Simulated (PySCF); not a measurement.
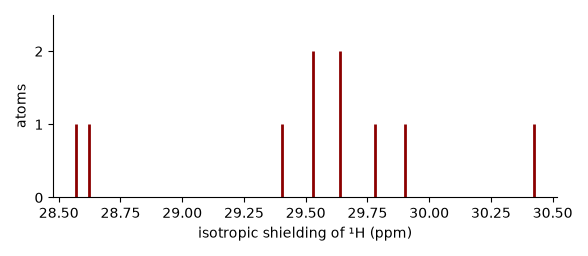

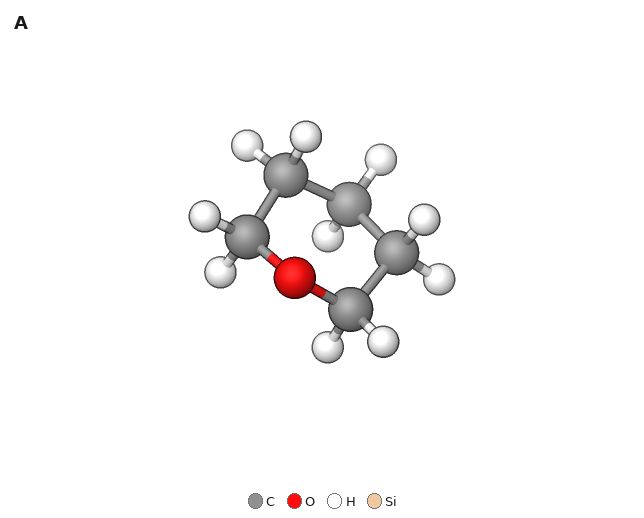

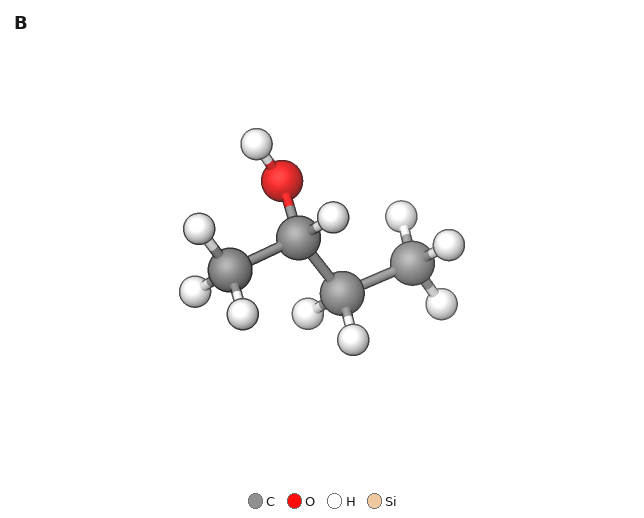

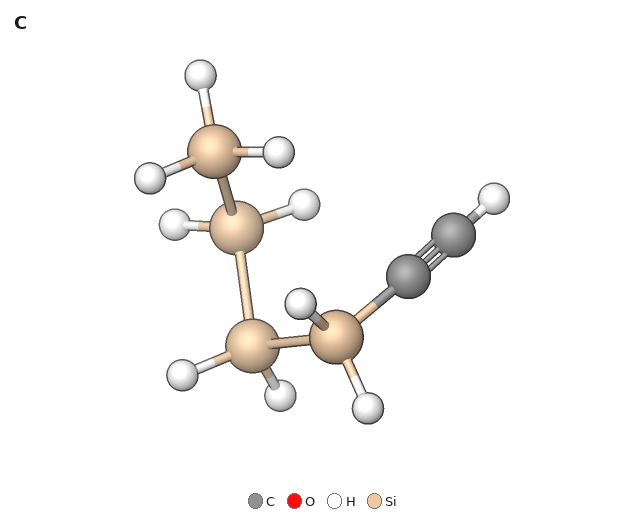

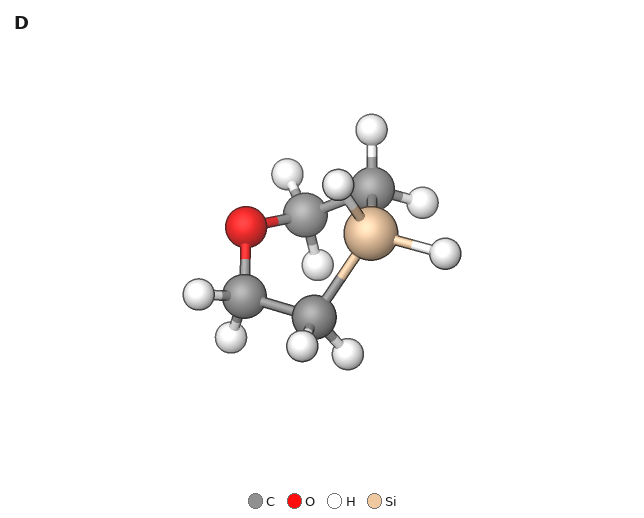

The sticks are computed shieldings of one of the molecules, for one fixed geometry (PBE0-D3(BJ)/def2-SVP) with near-equal lines merged to their mean. Low shielding means a high chemical shift. Method: GIAO PBE0/pcSseg-0 NMR shielding, non-relativistic, gas phase (PySCF 2.14.0).

> Which molecule gives this pattern?

C, `C#C[SiH2][SiH2][SiH2][SiH3]`. Its 10 H atoms give lines at 28.57, 28.62, 29.40, 29.53 (2 atoms), 29.64 (2 atoms), 29.78, 29.90, 30.42 ppm.

Cost: 4 timed runs behind this (PBE0/pcSseg-0 NMR shielding; inputs of 15 to 16 atoms) took 4.6 to 8.9 s of wall time each, on one thread (processor not recorded).
